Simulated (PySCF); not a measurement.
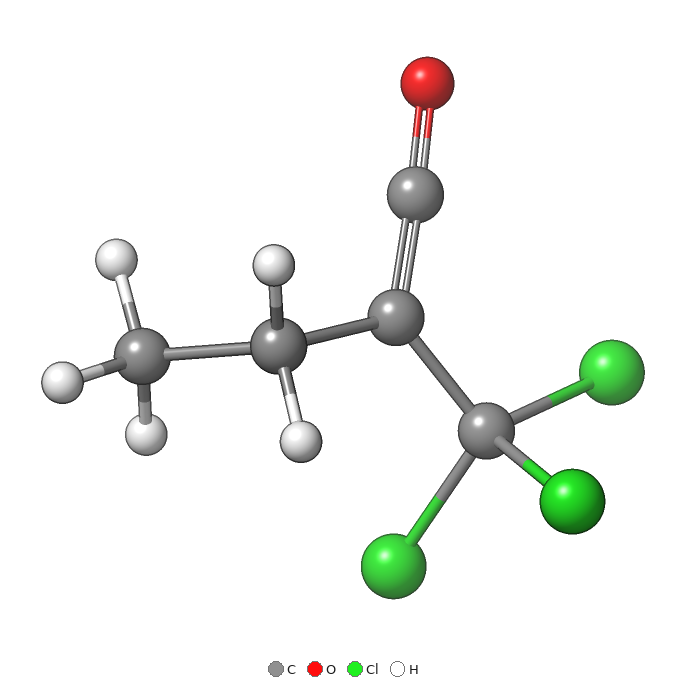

The computed structure is the end point of a GFN2-xTB optimisation. No frequency run is at hand to confirm it as a minimum. Level of theory: PBE0/def2-SVPD, gas phase (PySCF 2.14.0). Excitations: vertical, linear response.

Computed properties:

The species is C₅H₅Cl₃O (`CCC(=C=O)C(Cl)(Cl)Cl`).
- dipole moment: 1.99 D
- HOMO energy (Kohn–Sham orbital): −7.34 eV
- LUMO energy (Kohn–Sham orbital): −1.88 eV
- HOMO–LUMO gap: 5.47 eV
- mean static polarisability: 104.4 bohr³
- lowest vertical singlet excitation: 3.52 eV
- its oscillator strength: 0.001
- brightest of the 6 lowest singlets: 5.96 eV
- its oscillator strength: 0.14

The TDDFT PBE0/def2-SVPD run behind this (14 atoms in its input) took 89 s of wall time on one thread of Arm Neoverse N1, with a peak memory of 0.95 GiB. The host was shared, so the time is rough.
